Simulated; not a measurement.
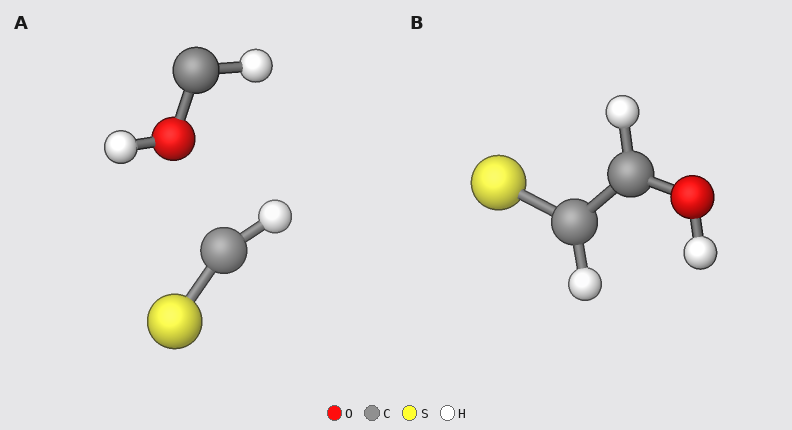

2 stationary structures of one formula. Charge +1, singlet. Geometries: PBE-D4/def2-SVP. Electronic energies: PBE-D4/def2-SVP, without zero-point energy. No frequency run is at hand to confirm each as a minimum. Each is one conformer, not always the lowest.

### Which is lowest in energy, and by how much?

B is lowest (Cs); A lies 3.382 eV above it (Cs).

Time and hardware: of two timed runs behind this (inputs of 7 atoms), the shorter took 9.5 s of wall time and the longer 23 s, on 2 threads of Arm Neoverse V2. The hosts were shared, so the times are rough. The program was a development build.
